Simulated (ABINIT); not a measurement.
# Atomic motion in the optical modes of LiBeH₃

LiBeH₃ (space group Pm3̄m, No. 221), with a = 3.121 Å. The arrows show how the atoms move in two of the vibrations at the zone centre; half a period later all arrows turn round. Modes computed with LDA in ABINIT (a plane-wave cutoff of 1034 eV and 8 × 8 × 8 k-points), at the computed lattice constants.

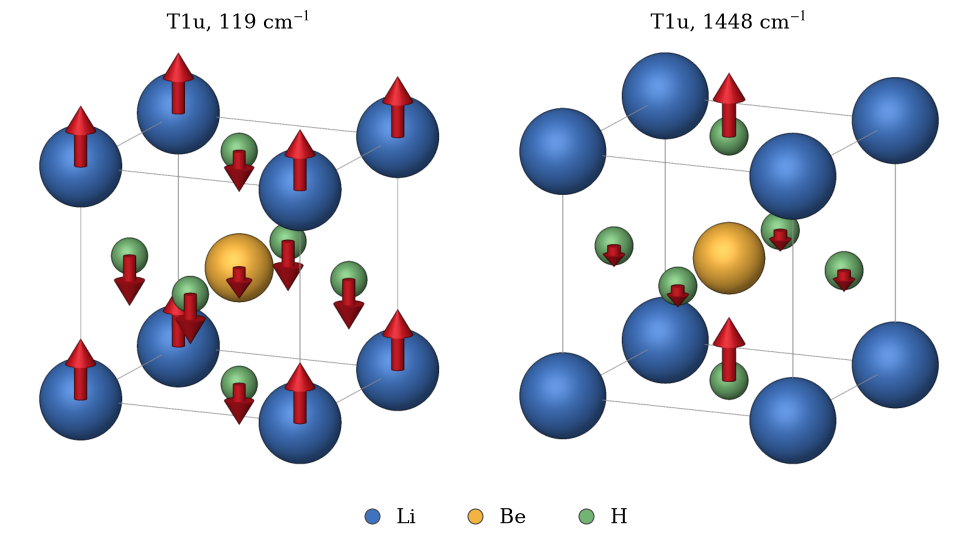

The T1u mode at 119 cm⁻¹ is threefold, so the motion can also point elsewhere; in it Li has 62 % of the kinetic energy. It absorbs infrared light. The T1u mode at 1448 cm⁻¹ is threefold, so the motion can also point elsewhere; in it H has 99 % of the kinetic energy. It absorbs infrared light. For polar vibrations these are the transverse frequencies; the longitudinal partner, which the crystal's own electric field lifts, lies higher.

This is a hypothetical crystal: its structure was drawn up for calculations, not measured.

Measured cost of this study's runs, whether or not they are used above (ABINIT, LDA, LiBeH3, 5 atoms, k-mesh 8×8×8, cutoff 38 Ha), on shared hosts:

| run | hardware | wall time |
| --- | --- | --- |
| single point | 4 MPI ranks of Arm Neoverse V1 | 3.8 s |
| zone-centre linear response | 4 MPI ranks of Arm Neoverse V1 | 2.8 min |
| zone-centre analysis | 1 thread of Arm Neoverse V1 | 1.5 s |

Each time is that of one step. Some steps read the files of earlier runs, which need not all be listed here.
